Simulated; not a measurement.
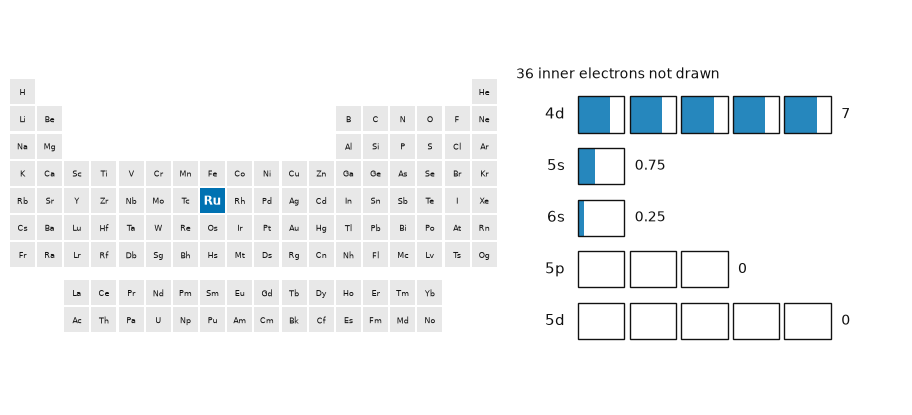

Fig. 1: Left, the place of ruthenium in the periodic table; right, the outer shells as the input fills them: a box for each of the 2l + 1 orbitals, shaded by the share of the shell that is filled, with the electron count at the right.

Ru: atomic calculation

- system: Ru, configuration [Kr] 4d7 5s0.75 6s0.25 5p0 5d0.
- method: scalar-relativistic Kohn-Sham, r2SCAN, spin-polarised, spherical densities, finite nucleus (a radial solver)

## Input
```
Z 44
configuration [Kr] 4d7 5s0.75 6s0.25 5p0 5d0
relativity scalar-relativistic
functional r2scan,r2scan
spin polarised
nucleus finite rms 4.4809 fm
c 137.035999084
```

Energies in input and log are in hartree, lengths in bohr (the nuclear radius in fm).

## Log
```
1s      1   1.0000        -807.23066696
2s      1   1.0000        -116.53431667
2p      1   3.0000        -104.30265638
3s      1   1.0000         -20.76425804
3p      1   3.0000         -16.71116538
3d      1   5.0000         -10.20031383
4s      1   1.0000          -2.95662432
4p      1   3.0000          -1.83585852
4d      1   5.0000          -0.28090710
5s      1   0.7500          -0.21672290
6s      1   0.2500          -0.02893171
5p      1   0.0000          -0.25267332
5d      1   0.0000          -0.07463501
1s      2   1.0000        -807.23049048
2s      2   1.0000        -116.51538888
2p      2   3.0000        -104.28867233
3s      2   1.0000         -20.75846040
3p      2   3.0000         -16.70332776
5s      2   0.0000          -0.45325311
6s      2   0.0000          -0.10939574
5p      2   0.0000          -0.25267332
5d      2   0.0000          -0.07463501
Etot 3.2638405090091264e+18
Ekin 89115460990.57652
Encl -227482087353.1191
Eh 3.2638430040307164e+18
Exc -2356654963905.249
err 24585816907441.082
it 21
```

## Outcome

- outcome: not converged
- total energy: 3263840509009126400.0000 hartree
- kinetic energy: 89115460990.5765 hartree
- electron–nucleus energy: −227482087353.1191 hartree
- Hartree energy: 3263843004030716416.0000 hartree
- exchange–correlation energy: −2356654963905.2490 hartree
- SCF iterations: 21
- hardware: 1 CPU thread, shared host
- wall time: 0.56 s

## Diagnosis

The run did not meet its convergence test in 21 iterations, so its last values are not results.
